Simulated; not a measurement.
# The band structure of 2H-MoTe₂ 3 layers, 2H (AA') in an electric field

2H-MoTe₂ 3 layers, 2H (AA'), with a = 3.502 Å in the plane. Computed with PBE (a plane-wave cutoff of 420 eV and 18 × 18 × 1 k-points). The field stands at right angles to the layer. Each panel has its zero at its own valence-band top.

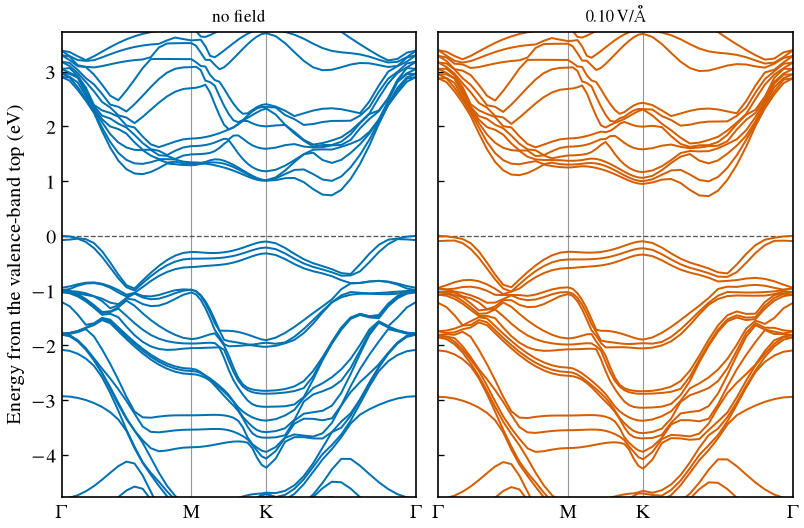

```
   field  gap on the path (eV)  smallest vertical gap (eV)  valence top                               conduction bottom
no field                  0.74                        1.11            Γ  between K and Γ (about 44 % of the way from K)
0.10 V/Å                  0.73                        1.05            Γ  between K and Γ (about 44 % of the way from K)
```

The gap on this path changes by less than 0.02 eV. Spin–orbit coupling is left out.

Wall times of the underlying runs (PBE-D4, Te2Mo, 9 atoms, k-mesh 18×18×1, cutoff 420 eV), all on 8 threads of Arm Neoverse V1, shared host:

| run | wall time |
| --- | --- |
| SCF, bands and DOS | 50 s |
| SCF and bands (altered settings) | 42 s |
